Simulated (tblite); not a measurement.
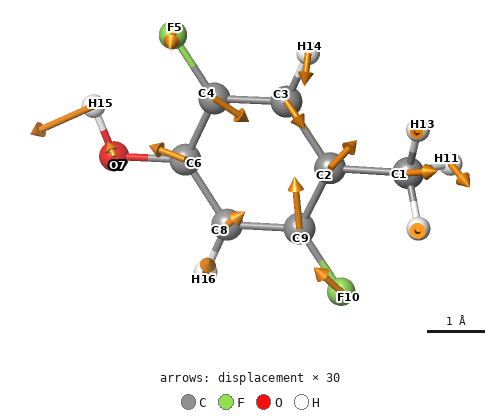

A relaxation of C7H6F2O. The starting structure is drawn; orange arrows show the displacements, magnified 30 times. The two geometries are superimposed by the best rigid fit.

Style: ball-and-stick. Shown at a tilt.

All numbers below come from GFN2-xTB geometry optimisation, gas phase (tblite). 

What did the optimiser do to the structure, and how much energy did it gain?

The atom that moves furthest after the best rigid fit is an H atom (0.048 Å). Largest moves by element: H 0.048 Å, C 0.032 Å, F 0.024 Å, O 0.010 Å. Near-neighbour distances that change, for instance: C–C 1.411 → 1.388 Å, C–H 1.106 → 1.086 Å, C–O 1.371 → 1.351 Å, C–F 1.342 → 1.361 Å. Bond angles that change, for instance: C–C–C 120.7° → 117.4°, C–O–H 106.8° → 109.5°, H–C–H 107.1° → 109.3°. The energy falls by 1.87 kcal/mol in 18 geometry steps. Cost: 0.19 s on 1 thread of Arm Neoverse N1 (shared host).
